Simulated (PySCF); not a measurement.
# One shape, several levels: doublet [C2H2F4]+

Aim: a comparison of 6 runs (UHF/STO-3G, UHF/3-21G, U-wB97X/cc-pVDZ, UB2PLYP/cc-pVDZ, RPA@PBE/cc-pVDZ, USCS-MP2/cc-pVDZ) of doublet [C2H2F4]+. 

Program for the calculation: PySCF 2.14.0.

## Step 1: The structure to begin with

The species is [C2H2F4]+ (8 atoms), typed as a doublet with charge +1. As SMILES of the parent species, `FCC(F)(F)F`. The shape is that of a PBE0-D4/def2-TZVP optimisation. That shape belongs to the parent species and isn't relaxed for this state.

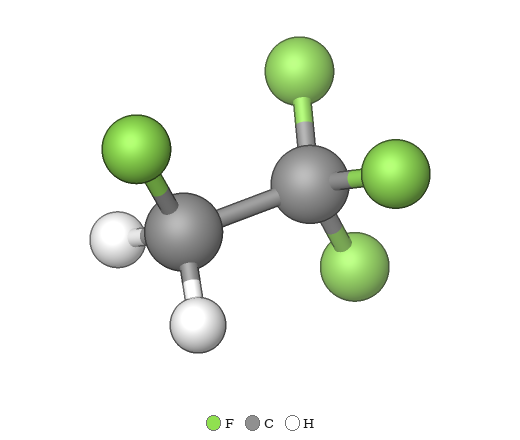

Viewed from a chosen angle; fluorine green, carbon grey, hydrogen white.

## Step 2: A single-point energy at UHF/STO-3G (run 1)

Contents of geometry.xyz:

```xyz
8
C2H2F4
F     -0.224600    -1.506500     0.915200
C     -0.211200    -0.737800    -0.211700
C      0.211200     0.674300     0.135500
F      1.434400     0.711300     0.662400
F      0.217100     1.411800    -0.982100
F     -0.624600     1.243600     1.002900
H      0.502000    -1.148600    -0.930100
H     -1.212300    -0.705100    -0.647900
```

Contents of run.py:

```python
from pyscf import gto, scf

mol = gto.M(
    atom='geometry.xyz',
    max_memory=1860,
    spin=1,
    basis='sto-3g',
    verbose=4,
    charge=1,
)

myscf = scf.UHF(mol)
myscf.conv_tol = 1e-10
myscf.kernel()
if not myscf.converged:
    myscf = myscf.newton().run(myscf.mo_coeff, myscf.mo_occ)

e_final = myscf.e_tot
print('E = %.10f Eh' % e_final)
```

On the command line:

```sh
$ OMP_NUM_THREADS=1 python run.py
```

The log of the run:

```text
PySCF version 2.14.0

[... 121 lines left out ...]
SCF not converged.
SCF energy = -467.752958493051 after 50 cycles  <S^2> = 0.77272551  2S+1 = 2.0225978
[... 46 lines left out ...]
converged SCF energy = -467.76762159944  <S^2> = 0.75543638  2S+1 = 2.005429
E = -467.7676215994 Eh
```

Run time: 0.92 s. Hardware: 1 thread of Arm Neoverse V2, shared host; peak memory 0.12 GiB.

## Step 3: The energy at UHF/3-21G (run 2)

Contents of input.py:

```python
from pyscf import gto, scf

molecule = gto.M(
    atom='''
F       -0.224600      -1.506500       0.915200
C       -0.211200      -0.737800      -0.211700
C        0.211200       0.674300       0.135500
F        1.434400       0.711300       0.662400
F        0.217100       1.411800      -0.982100
F       -0.624600       1.243600       1.002900
H        0.502000      -1.148600      -0.930100
H       -1.212300      -0.705100      -0.647900
''',
    max_memory=1860,
    basis='3-21g',
    verbose=4,
    charge=1,
    spin=1,
)

calc0 = scf.UHF(molecule)
calc0.conv_tol = 1e-10
calc0.kernel()
if not calc0.converged:
    calc0 = calc0.newton().run(calc0.mo_coeff, calc0.mo_occ)

etot = calc0.e_tot
print('E(%s) = %.9f' % ('HF', etot))
```

On the command line:

```sh
$ OMP_NUM_THREADS=1 python input.py
```

The log of the run:

```text
PySCF version 2.14.0

[... 121 lines left out ...]
SCF not converged.
SCF energy = -471.576208786697 after 50 cycles  <S^2> = 0.76887266  2S+1 = 2.0187844
[... 47 lines left out ...]
converged SCF energy = -471.601691396509  <S^2> = 0.75854134  2S+1 = 2.0085232
E(HF) = -471.601691397
```

It took 2.1 s on 1 thread of Arm Neoverse V2, shared host; peak memory 0.13 GiB.

Runs 3 to 5 aren't shown in full; the table further down has their settings and results.

## Step 4: A single-point energy at USCS-MP2/cc-pVDZ (run 6)

Contents of job.py:

```python
from pyscf import gto, scf, mp

mol = gto.Mole()
mol.atom = '''
F   -0.224600  -1.506500   0.915200
C   -0.211200  -0.737800  -0.211700
C    0.211200   0.674300   0.135500
F    1.434400   0.711300   0.662400
F    0.217100   1.411800  -0.982100
F   -0.624600   1.243600   1.002900
H    0.502000  -1.148600  -0.930100
H   -1.212300  -0.705100  -0.647900
'''
mol.max_memory = 1860
mol.spin = 1
mol.charge = 1
mol.basis = 'cc-pvdz'
mol.verbose = 3
mol.build()

myscf = scf.UHF(mol)
myscf.conv_tol = 1e-10
myscf.kernel()
if not myscf.converged:
    myscf = myscf.newton().run(myscf.mo_coeff, myscf.mo_occ)

pt = mp.MP2(myscf, frozen=6).run()
e_tot = myscf.e_tot + 1.2 * pt.e_corr_os + pt.e_corr_ss / 3
print(f'total energy: {e_tot:.8f} hartree')
```

On the command line:

```sh
$ OMP_NUM_THREADS=1 python job.py
```

The log of the run:

```text
SCF not converged.
SCF energy = -474.177238049248 after 50 cycles  <S^2> = 0.76680512  2S+1 = 2.0167351
converged SCF energy = -474.190623895661  <S^2> = 0.76272113  2S+1 = 2.0126809
E(UMP2) = -475.166435336453  E_corr = -0.975811440792216
E(SCS-UMP2) = -475.132846435287  E_corr = -0.942222539626212
total energy: -475.13284644 hartree
```

It took 12 s on 1 thread of Arm Neoverse V2, shared host; peak memory 0.27 GiB.

## Step 5: Overview of the runs

| run | level | integration grid | frozen core orbitals | energy (Eh) | HOMO energy (eV) | LUMO energy (eV) | ⟨S²⟩ | wall time |
| --- | --- | --- | --- | --- | --- | --- | --- | --- |
| 1 | UHF/STO-3G | – | – | -467.767622 | -18.85 | -7.42 | 0.755 | 0.92 s |
| 2 | UHF/3-21G | – | – | -471.601691 | -22.63 | -10.73 | 0.759 | 2.1 s |
| 3 | U-wB97X/cc-pVDZ | 5 | – | -476.225281 | -20.85 | -13.48 | 0.754 | 77 s |
| 4 | UB2PLYP/cc-pVDZ | 5 | 6 | -475.962835 | -20.35 | -14.52 | 0.758 | 67 s |
| 5 | RPA@PBE/cc-pVDZ | 5 | 6 | -475.649481 | -16.13 | -15.82 | 0.751 | 61 s |
| 6 | USCS-MP2/cc-pVDZ | – | 6 | -475.132846 | -22.76 | -10.73 | 0.763 | 12 s |

## Step 6: Summary of results

```
                                                         quantity          value
                                              run 6: total energy  -475.13285 Eh
run 6: HOMO energy (Hartree–Fock orbitals) (highest over α and β)      -22.76 eV
 run 6: LUMO energy (Hartree–Fock orbitals) (lowest over α and β)      -10.73 eV
               run 6: correlation energy (6 core orbitals frozen)     -942.2 mEh
                                                      run 6: ⟨S²⟩          0.763
```

**Reading.** Totals of different functionals can't be ranked against each other. All runs together took 3.7 min, the longest 77 s.
